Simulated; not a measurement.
## CrRe2 in the C11b ordering: electron–phonon coupling and resistivity

How good a conductor is CrRe2 in the C11b ordering when only phonons scatter, and how much computing does the answer need?

Program: an electronic-structure code. Level of theory: DFT PBEsol, scalar-relativistic, plane waves, PAW. Results are calculated unless marked as measured.

The structure was built from a prototype and need not be the compound's stable phase.

## (1) The starting structure

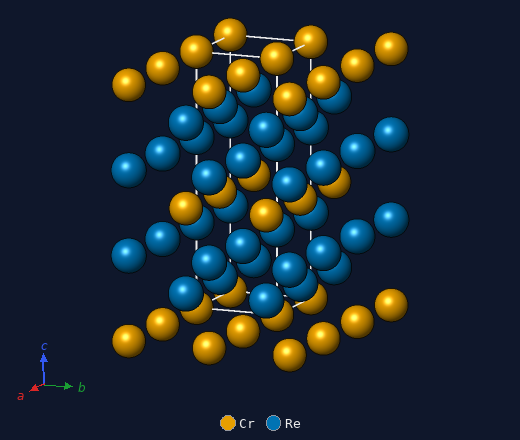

The starting structure, seen slightly off an axis (chromium orange, rhenium blue). 3×2×1 cells are drawn. This picture shows the conventional cell, with its axes. Some periodic images of atoms are drawn too.

## (2) Rough relaxation

Large forces or a large pressure at the start call for a first relaxation with loose thresholds.

Input file input.yaml:

```yaml
crystal:
  lattice:
    - [3.02083, 0.0, 0.0]
    - [0.0, 3.02083, 0.0]
    - [1.51042, 1.51042, 4.53125]
  atoms:
    - { symbol: Cr, position: [0.0, 0.0, 0.0] }
    - { symbol: Re, position: [0.66666667, 0.66666667, 0.66666667] }
    - { symbol: Re, position: [0.33333333, 0.33333333, 0.33333333] }
kpoints:
  mp_grid: { grid: [8, 8, 8] }
hamiltonian:
  xc: pbesol
scf:
  occupations: { method: gaussian, width: 0.1 }
output:
  forces: true
  stress: true
  eigenvalues: true
relax:
  adjacent_minimum: "off"
  f_tol: 0.05
  max_steps: 80
  cell: { stress_tol: 0.5 }
```

The run is started by

```
$ dft run input.yaml --threads 4 --pin off --max-ram 8192MiB --backend cpu --events-out ev --progress --plain --runs-dir out
```

Numbers of over 12 decimals in the logs are rounded to 6 here.

What it wrote:

```text
The last accepted step is kept in <dir> (removed where the run ends without a failure and the disk answers)
Engine: dft, aarch64-unknown-linux-gnu
Pseudopotentials: kind: paw
Pseudopotential: Cr, paw, valence charge 14, recommended cutoff 420 eV (normal), Cr.paw
Pseudopotential: Re, paw, valence charge 15, recommended cutoff 420 eV (normal), Re.paw
Functional definition: PBEsol
  exchange = pbesol_x
  correlation = pbesol_c
Crystal: 3 atoms, lattice volume = 41.350 Å³
Basis set: ecut = 420 eV, 779 PW (Γ), exchange–correlation on 48×48×72 points (8 copies of the dense FFT grid, shifted against one another)
Bands: 27, of which v1, the nominal top of the filled ones, is band 22 counted from 1 (21 counted from 0)
Symmetry: 16 space group operations
Space group: I4/mmm (ITA 139), of the structure as read, at distance tolerance 3.5e-5 Å
k-points: 59 of 512
Non-local potential: Cr, projectors of the file, l = 0: 3, l = 1: 2, l = 2: 3, l = 3: 1
Non-local potential: Re, projectors of the file, l = 0: 3, l = 1: 2, l = 2: 2, l = 3: 1
PAW form: soft (Blöchl's): semilocal exchange-correlation on the pseudo side does not see the compensation charge
PAW frozen core: Cr, regenerated for the run's functional, and the local potential with it (the file was generated under x = pbe(κ = 0.804, μ = 0.219515), c = pbe(β = 0.066725))
PAW frozen core: Re, regenerated for the run's functional, and the local potential with it (the file was generated under x = pbe(κ = 0.804, μ = 0.219515), c = pbe(β = 0.066725))
PAW one-centre angular grid: Cr, 590 points (default); XC on 64 Gauss nodes
PAW one-centre angular grid: Re, 590 points (default); XC on 64 Gauss nodes
Initial density: superposition of atomic densities (neutral atoms: chi_scale 0, normalization atom), corrected by the library's trained network
Initial wavefunctions: pseudopotential atomic-orbital guess
Functional: x = pbesol(κ = 0.804, μ = 0.123457), c = pbesol(β = 0.046)
SCF iter   1: F=—  HF=-24823.273903 eV  |F-HF|=—  |Δ(HF+E_count)|=         —  Δρ=1.81e-2  dr2=1.50e-1  ethr=1.77e-3  ⟨swp⟩=4.8  Hψ=5808  notcnv=0
preconditioner: auto → Kerker (q_TF=auto, 2.757 Å⁻¹)  [metal: Δε(μ)=0.007 eV  Ē_g=4.806 eV  σ=0.100 eV  W_gap=0.04  n_scr=10 (ndim 8)  ℏωp=25.8 eV  f_vac=0.000  D(μ)=4.44/eV (n_scr^D=62)]
SCF iter   2: F=—  HF=-24823.263847 eV  |F-HF|=—  |Δ(HF+E_count)|=   1.01e-2  Δρ=6.34e-3  dr2=2.06e-2  ethr=3.42e-4  ⟨swp⟩=2.0  Hψ=2269  notcnv=0  defer=7
SCF iter   3: F=—  HF=-24823.262484 eV  |F-HF|=—  |Δ(HF+E_count)|=   1.36e-3  Δρ=1.14e-3  dr2=8.27e-4  ethr=4.69e-5  ⟨swp⟩=1.6  Hψ=1619  notcnv=0  defer=7
SCF iter   4: F=—  HF=-24823.262379 eV  |F-HF|=—  |Δ(HF+E_count)|=   1.06e-4  Δρ=2.32e-4  dr2=3.15e-5  ethr=1.88e-6  ⟨swp⟩=2.1  Hψ=1846  notcnv=0  defer=7
SCF iter   5: F=—  HF=-24823.262386 eV  |F-HF|=—  |Δ(HF+E_count)|=   7.74e-6  Δρ=7.64e-5  dr2=2.15e-6  ethr=7.16e-8  ⟨swp⟩=2.0  Hψ=2159  notcnv=0  defer=7
SCF iter   6: F=—  HF=-24823.262386 eV  |F-HF|=—  |Δ(HF+E_count)|=   4.52e-7  Δρ=2.36e-5  dr2=3.18e-7  ethr=4.88e-9  ⟨swp⟩=2.2  Hψ=2288  notcnv=0  defer=7
SCF iter   7: F=-24823.262386 eV  HF=-24823.262386 eV  |F-HF|=1.48e-8  |Δ(HF+E_count)|=   2.78e-8  Δρ=6.03e-6  dr2=1.88e-8  ethr=2.27e-10  ⟨swp⟩=5.1  Hψ=5406  notcnv=0
SCF 1 converged in 7 iterations: F = -24823.262386 eV  dr2 = 1.88e-8
  greatest PAW one-centre occupation: 1.000 electrons in one spin orbital (limit 2), on the Cr atom at site 0 (counted from 0), in its partial waves of l = 0
relax step   1: F+E_penalty+E_count = -24823.26238588 eV  Δ(F+E_penalty+E_count) = +0.000e0 eV  max|allowed force component| = 1.151e0 eV/Å  Δτ_max = 0.0000 Å  P = -4.603 GPa  Ω = 41.350 Å³  (7 SCF iters, dr2 threshold 1.00e-7 eV, accepted)
Crystal: 3 atoms, lattice volume = 40.066 Å³
Basis set: ecut = 420 eV, 747 PW (Γ), exchange–correlation on 48×48×72 points (8 copies of the dense FFT grid, shifted against one another)
Initial density: handed on by an earlier stage of this run
Initial wavefunctions: those handed on with the density
iter 1 solved again at ethr=1.05e-4 eV; its pass at ethr=3.10e-3 eV (dr2=4.63e-2 eV) is discarded
SCF iter   1: F=—  HF=-24823.353301 eV  |F-HF|=—  |Δ(HF+E_count)|=         —  Δρ=1.24e-2  dr2=4.65e-2  ethr=1.05e-4  ⟨swp⟩=1.0  Hψ=8152  notcnv=0
preconditioner: auto → Kerker (q_TF=auto, 2.771 Å⁻¹)  [metal: Δε(μ)=0.038 eV  Ē_g=4.909 eV  σ=0.100 eV  W_gap=0.21  n_scr=10 (ndim 8)  ℏωp=26.2 eV  f_vac=0.000  D(μ)=3.68/eV (n_scr^D=32)]
SCF iter   2: F=—  HF=-24823.345652 eV  |F-HF|=—  |Δ(HF+E_count)|=   7.65e-3  Δρ=6.41e-3  dr2=1.81e-2  ethr=1.05e-4  ⟨swp⟩=1.0  Hψ=1595  notcnv=0
SCF iter   3: F=—  HF=-24823.341588 eV  |F-HF|=—  |Δ(HF+E_count)|=   4.06e-3  Δρ=1.39e-3  dr2=2.26e-3  ethr=4.10e-5  ⟨swp⟩=2.0  Hψ=2103  notcnv=0
SCF iter   4: F=—  HF=-24823.341065 eV  |F-HF|=—  |Δ(HF+E_count)|=   5.23e-4  Δρ=4.30e-4  dr2=8.80e-5  ethr=5.13e-6  ⟨swp⟩=2.0  Hψ=2188  notcnv=0
SCF iter   5: F=—  HF=-24823.341073 eV  |F-HF|=—  |Δ(HF+E_count)|=   8.72e-6  Δρ=1.10e-4  dr2=4.65e-6  ethr=2.00e-7  ⟨swp⟩=2.0  Hψ=1802  notcnv=0
SCF iter   6: F=-24823.341073 eV  HF=-24823.341073 eV  |F-HF|=1.41e-7  |Δ(HF+E_count)|=   4.33e-7  Δρ=1.79e-5  dr2=1.75e-7  ethr=6.82e-10  ⟨swp⟩=3.2  Hψ=5466  notcnv=0
the search or the solves at the SCF's close seem to have found levels that the self-consistency loop had missed (the run counts 1). By its estimate they hold under 1e-12 electrons; where the run keeps them, the occupations were computed again with them
SCF 2 converged in 6 iterations: F = -24823.341073 eV  dr2 = 1.75e-7
relax step   2: F+E_penalty+E_count = -24823.34107280 eV  Δ(F+E_penalty+E_count) = -7.869e-2 eV  max|allowed force component| = 1.934e-1 eV/Å  Δτ_max = 0.0667 Å  P = +3.983 GPa  Ω = 40.066 Å³  energy of the carried Pulay correction = +1.118e-3 eV  (6 SCF iters, dr2 threshold 3.00e-7 eV, accepted)
Crystal: 3 atoms, lattice volume = 40.849 Å³
Basis set: ecut = 420 eV, 755 PW (Γ), exchange–correlation on 48×48×72 points (8 copies of the dense FFT grid, shifted against one another)
iter 1 solved again at ethr=3.50e-5 eV; its pass at ethr=3.10e-3 eV (dr2=1.54e-2 eV) is discarded
SCF iter   1: F=—  HF=-24823.349233 eV  |F-HF|=—  |Δ(HF+E_count)|=         —  Δρ=5.65e-3  dr2=1.45e-2  ethr=3.50e-5  ⟨swp⟩=1.0  Hψ=8021  notcnv=0
preconditioner: auto → Kerker (q_TF=auto, 2.762 Å⁻¹)  [metal: Δε(μ)=0.004 eV  Ē_g=4.781 eV  σ=0.100 eV  W_gap=0.03  n_scr=12 (ndim 8)  ℏωp=26.0 eV  f_vac=0.000  D(μ)=4.02/eV (n_scr^D=54)]
SCF iter   2: F=—  HF=-24823.348192 eV  |F-HF|=—  |Δ(HF+E_count)|=   1.04e-3  Δρ=2.41e-3  dr2=2.45e-3  ethr=3.29e-5  ⟨swp⟩=1.0  Hψ=1596  notcnv=0
SCF iter   3: F=—  HF=-24823.347938 eV  |F-HF|=—  |Δ(HF+E_count)|=   2.54e-4  Δρ=4.12e-4  dr2=6.20e-5  ethr=5.56e-6  ⟨swp⟩=1.4  Hψ=1624  notcnv=0
SCF iter   4: F=—  HF=-24823.347945 eV  |F-HF|=—  |Δ(HF+E_count)|=   6.84e-6  Δρ=1.34e-4  dr2=6.01e-6  ethr=1.41e-7  ⟨swp⟩=2.0  Hψ=1831  notcnv=0
iter 5 did not close the SCF: its close was put off for the readings that it lacked (scf_convergence_deferred on its scf_iter line)
SCF iter   5: F=-24823.347944 eV  HF=-24823.347944 eV  |F-HF|=7.93e-8  |Δ(HF+E_count)|=   7.73e-7  Δρ=1.99e-5  dr2=1.40e-7  ethr=1.37e-8  ⟨swp⟩=1.7  Hψ=1695  notcnv=0
SCF iter   6: F=-24823.347944 eV  HF=-24823.347944 eV  |F-HF|=1.30e-8  |Δ(HF+E_count)|=   2.02e-8  Δρ=7.01e-6  dr2=1.44e-8  ethr=3.17e-10  ⟨swp⟩=2.4  Hψ=5677  notcnv=0
the search or the solves at the SCF's close seem to have found levels that the self-consistency loop had missed (the run counts 1). By its estimate they hold under 1e-12 electrons; where the run keeps them, the occupations were computed again with them
SCF 3 converged in 6 iterations: F = -24823.347944 eV  dr2 = 1.44e-8
relax step   3: F+E_penalty+E_count = -24823.34794410 eV  Δ(F+E_penalty+E_count) = -6.871e-3 eV  max|allowed force component| = 1.363e-1 eV/Å  Δτ_max = 0.0023 Å  P = -3.020 GPa  Ω = 40.849 Å³  energy of the carried Pulay correction = +4.319e-4 eV  (6 SCF iters, dr2 threshold 3.00e-7 eV, accepted)
[...]
relax step   4: F+E_penalty+E_count = -24823.35219520 eV  Δ(F+E_penalty+E_count) = -4.251e-3 eV  max|allowed force component| = 4.504e-2 eV/Å  Δτ_max = 0.0063 Å  P = +0.025 GPa  Ω = 40.503 Å³  energy of the carried Pulay correction = +7.329e-4 eV  (6 SCF iters, dr2 threshold 3.00e-7 eV, accepted)
Basis set: ecut = 420 eV, 747 PW (Γ), exchange–correlation on 40×40×72 points (8 copies of the dense FFT grid, shifted against one another)
Initial wavefunctions: pseudopotential atomic-orbital guess (no wavefunctions were taken with the density)
iter 1 solved again at ethr=3.07e-8 eV; its pass at ethr=3.10e-3 eV (dr2=1.35e-5 eV) is discarded
SCF iter   1: F=—  HF=-24823.351479 eV  |F-HF|=—  |Δ(HF+E_count)|=         —  Δρ=1.14e-4  dr2=4.09e-7  ethr=3.07e-8  ⟨swp⟩=3.4  Hψ=9916  notcnv=0
preconditioner: auto → Kerker (q_TF=auto, 2.766 Å⁻¹)  [metal: Δε(μ)=0.005 eV  Ē_g=4.840 eV  σ=0.100 eV  W_gap=0.03  n_scr=12 (ndim 8)  ℏωp=26.1 eV  f_vac=0.000  D(μ)=3.92/eV (n_scr^D=50)]
SCF iter   2: F=—  HF=-24823.351513 eV  |F-HF|=—  |Δ(HF+E_count)|=   3.37e-5  Δρ=5.88e-5  dr2=1.07e-7  ethr=9.29e-10  ⟨swp⟩=2.4  Hψ=2480  notcnv=0
iter 3 did not close the SCF: its close was put off for the readings that it lacked (scf_convergence_deferred on its scf_iter line)
SCF iter   3: F=-24823.351513 eV  HF=-24823.351513 eV  |F-HF|=1.20e-10  |Δ(HF+E_count)|=   8.45e-8  Δρ=1.98e-6  dr2=6.52e-10  ethr=2.44e-10  ⟨swp⟩=2.6  Hψ=2584  notcnv=0
iter 4 did not close the SCF: its close was put off for the readings that it lacked (scf_convergence_deferred on its scf_iter line)
SCF iter   4: F=-24823.351513 eV  HF=-24823.351513 eV  |F-HF|=6.55e-11  |Δ(HF+E_count)|=  9.46e-11  Δρ=3.65e-7  dr2=6.46e-11  ethr=1.48e-12  ⟨swp⟩=2.4  Hψ=2161  notcnv=0
iter 5 did not close the SCF: its close was put off for the readings that it lacked (scf_convergence_deferred on its scf_iter line)
SCF iter   5: F=-24823.351513 eV  HF=-24823.351513 eV  |F-HF|=2.18e-11  |Δ(HF+E_count)|=  2.18e-11  Δρ=1.54e-7  dr2=2.03e-11  ethr=1.00e-12  ⟨swp⟩=1.0  Hψ=1593  notcnv=0
iter 6 did not close the SCF: its close was put off for the readings that it lacked (scf_convergence_deferred on its scf_iter line)
SCF iter   6: F=-24823.351513 eV  HF=-24823.351513 eV  |F-HF|=7.28e-12  |Δ(HF+E_count)|=  3.64e-12  Δρ=4.20e-8  dr2=5.14e-13  ethr=1.00e-12  ⟨swp⟩=1.0  Hψ=1593  notcnv=0
SCF iter   7: F=-24823.351513 eV  HF=-24823.351513 eV  |F-HF|=3.64e-12  |Δ(HF+E_count)|=    0.00e0  Δρ=1.09e-8  dr2=5.29e-14  ethr=1.00e-12  ⟨swp⟩=1.0  Hψ=3422  notcnv=0
SCF 5 converged in 7 iterations: F = -24823.351513 eV  dr2 = 5.29e-14
relax step   5: F+E_penalty+E_count = -24823.35151271 eV  Δ(F+E_penalty+E_count) = +6.825e-4 eV  max|allowed force component| = 4.514e-2 eV/Å  Δτ_max = 0.0000 Å  P = +0.018 GPa  Ω = 40.503 Å³  stress off target by 3.94e-2 GPa  SCF on the basis re-selected at this cell (its energy is not comparable with the rows above)  (7 SCF iters)
basis re-selected at this cell: Δ(F+E_penalty+E_count) = +6.825e-4 eV, ΔP = -0.007 GPa vs the last step (what re-selecting the basis moved, of the pressure what is left beyond the Pulay correction that the steps carried, after the strain that the cell walked since its last selection, with what the two solves' SCF thresholds leave and, on support functions, any second-order correction that the steps lacked; it is no measure of the basis error at this ecutwfc). The dense FFT grid was sized anew with the basis: this SCF ran on 20×20×36 points, the steps before it on 24×24×36, so part of this shift can come from that change (see relax.cell in the input reference). [rest of the remark cut]
SCF converged after 7 iterations
Free energy (F): -24823.351513 eV
Harris-Foulkes:  -24823.351513 eV  (|F-HF|=3.64e-12)
Internal energy: -24823.331889 eV  (E = F + TS)
E sigma→0 (E₀):  -24823.341701 eV
Entropy (-TS):   -0.019624 eV (-6.541 meV/atom)
Fermi energy:    23.498428 eV
--- Per-component energies (eV) ---
  E_band       = -272.471207
  E_kinetic    = 1427.917433
  E_local      = -2685.769793  (includes V_loc(G=0)·N_el)
  E_nonlocal   = 181.474569
  E_hartree    = 1060.548135
  E_xc         = -942.635685
  E_vxc        = -787.649254  (∫ρ·V_xc dr)
  E_paw        = -18228.743768  (= ΣΔE_a)
  E_vpaw       = -529.540562  (= ΣTr[D̂ρ^β])
  E_aug_tail   = 0.000129  (compensation charges beyond the density's cutoff)
  E_ewald      = -5636.749432
  E_core_change = 0.626523  (= ΣΔE_core)
  E_smearing   = -0.019624  (= −TS)
  E_closure    = -0.000000  (closes the sum)
  Σ components = -24823.351513   (vs F -24823.351513, Δ=0.00e0)
--- Forces (eV/Å), atoms counted from 1 ---
  atom   1  Cr     0.00000000    -0.00000000     0.00000000
  atom   2  Re     0.00000002     0.00000002     0.04514169
  atom   3  Re    -0.00000002    -0.00000002    -0.04514169
  max |Σ_I F_I| component: 6.94e-18 eV/Å
--- Stress (GPa, compression-positive) ---
        0.039440      -0.000000      -0.000000
       -0.000000       0.039440      -0.000000
       -0.000000      -0.000000      -0.023882
  P = ⅓ Tr σ = 0.0183 GPa (0.183 kbar)
--- Band table (eV; the first three rows and the last of 59) ---
  k-point 0: bands = [... 18 lower, 21.3781, 21.6410, 23.4561, 23.4561, 23.6057, 23.6057, 24.1862, 24.3828, ... 1 higher]
  k-point 1: bands = [... 18 lower, 21.3432, 21.7075, 22.8072, 22.8072, 24.0158, 24.4311, 24.4432, 24.4432, ... 1 higher]
  k-point 2: bands = [... 18 lower, 21.2480, 21.9032, 22.3199, 22.3199, 23.5416, 23.8599, 24.5240, 25.4559, ... 1 higher]
  k-point 58: bands = [... 18 lower, 20.3656, 22.7432, 22.7432, 24.1396, 24.2370, 24.7027, 25.6942, 25.8841, ... 1 higher]
--- Relaxed structure (4 steps of the walk, 4 accepted, 1 SCFs on fresh bases) ---
  F+E_penalty+E_count = -24823.35151271 eV   max|allowed force component| = 4.514e-2 eV/Å   (the final SCF, on the basis selected at the relaxed cell)
  cell:  # Å, volume = 40.5032 Å³
    - [2.980059, -4.53567677265602e-13, -1.6441705233630173e-6]
    - [-4.5356767734454745e-13, 2.980059, -1.6441705233631336e-6]
    - [1.490032, 1.490032, 4.560784]
  atoms:
    - { symbol: Cr, position: [0, 0, 0] }
    - { symbol: Re, position: [0.660249, 0.660249, 0.679503] }
    - { symbol: Re, position: [0.339751, 0.339751, 0.320497] }
```

Wall time 4.3 s (4 threads of Arm Neoverse V2, shared host); peak memory 0.39 GiB.

This run has no spin polarisation, although Cr can carry a moment.

Step by step:

```csv
step,energy less that of the first step (eV),largest force component (eV/Å),pressure (GPa),volume (Å³)
1,0.0000,1.1513,-4.60,41.35
2,-0.0787,0.1934,3.98,40.07
3,-0.0856,0.1363,-3.02,40.85
4,-0.0898,0.0450,0.03,40.50
5*,-0.0891,0.0451,0.02,40.50
```

Relaxation steps marked * repeat the geometry before them on a plane-wave basis chosen anew for their cell, so energy and pressure can jump there.

Forces are held to the 16 operations that the run works with; a distortion that breaks them can't arise in this run.

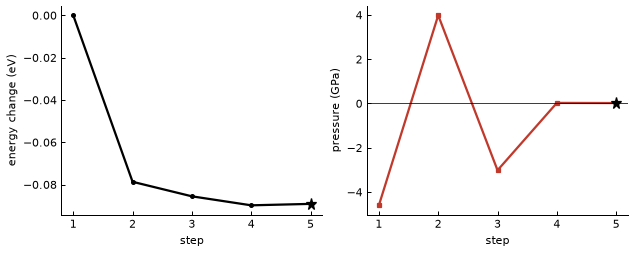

Energy and pressure along the relaxation. Stars mark steps on a basis chosen anew.

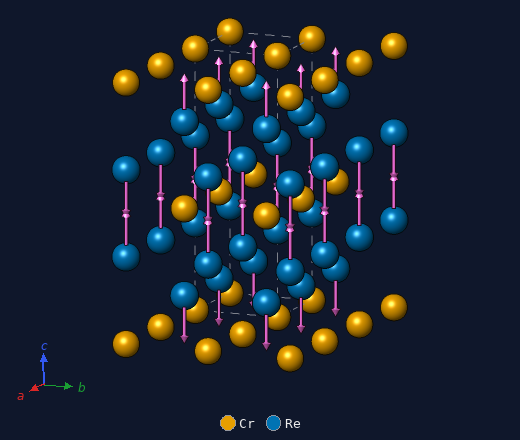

Displacements in the relaxation, exaggerated, measured against the changing cell; the longest in the cell stands for 0.06 Å. 3×2×1 conventional cells are drawn. Some periodic images of atoms are drawn too.

```csv
"conventional cell, symmetrised",before,after,change
a (Å),3.021,2.980,-1.3 %
b (Å),3.021,2.980,-1.3 %
c (Å),9.063,9.122,+0.7 %
volume (Å³/atom),13.78,13.50,-2.0 %
```

The atoms that moved most (Å, as changes of fractional coordinates times the final cell):

```csv
atom,dx,dy,dz,length
Re2,0.000,0.000,0.059,0.059
Re3,0.000,0.000,-0.059,0.059
```

Final coordinates:

```
Cr Re
1.0
     2.98006    0.00000    0.00000
     0.00000    2.98006    0.00000
     1.49003    1.49003    4.56078
Cr Re
1 2
Direct
  0.00000 0.00000 0.00000
  0.66025 0.66025 0.67950
  0.33975 0.33975 0.32050
```

This step gave:

```
pressure          : 0.01833 GPa
volume per atom   : 13.50 Å³
metallic on mesh  : yes
gap on the k-mesh : 0 eV
```

The largest force is now 0.045 eV/Å and the largest stress component 0.039 GPa.

(Continued in part 2 of 5.)

[Logs are printed without paths, hosts, clocks, repeated set-up lines and the standing remarks that a program may print on its own settings, such as how far it seeks lower states.]

[Hosts, paths, dates, database ids (printed as entryN), source tags and the programs' standing remarks are cut or masked in the printed files.]
